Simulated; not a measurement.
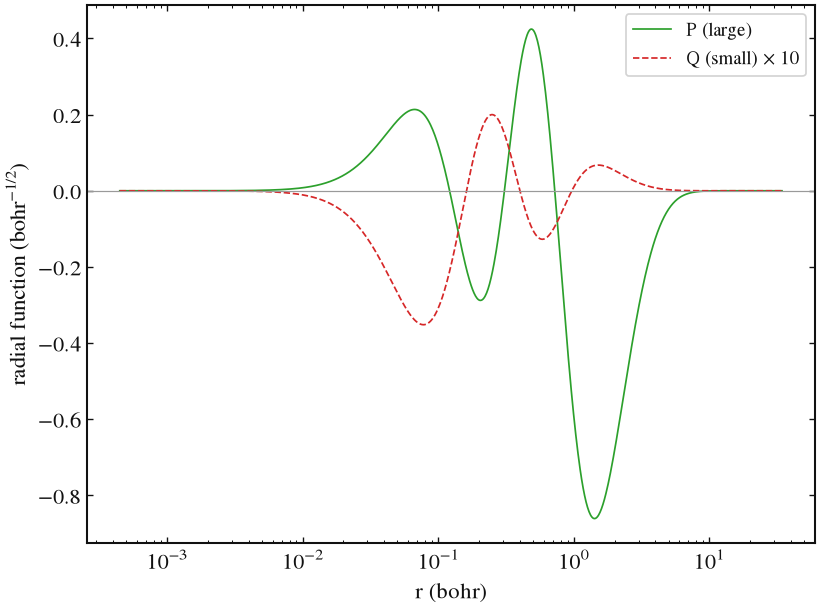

A free Cn atom in the configuration [Rn] 5f14 6d9 7s2 7d1 (6d3/2: 4, 6d5/2: 5, 7d3/2: 1). Method: Dirac Kohn-Sham, BLYP, spin-unpolarised, spherical densities, finite nucleus; computed with the in-house radial solver.

The plot shows the large and small radial components of the 6d5/2 spinor.

**What does the plot show?**

The spinor has κ = −3: the large component has l = 2 and 3 radial nodes (r = 0.121, 0.308 and 0.724 bohr), the small one has l = 3. The small component carries 0.022 % of the norm; ⟨r⟩ = 1.74 bohr and the eigenvalue is −13.8 eV.

Time and hardware: the run behind this needed 0.36 s of wall time on one thread (processor not recorded).
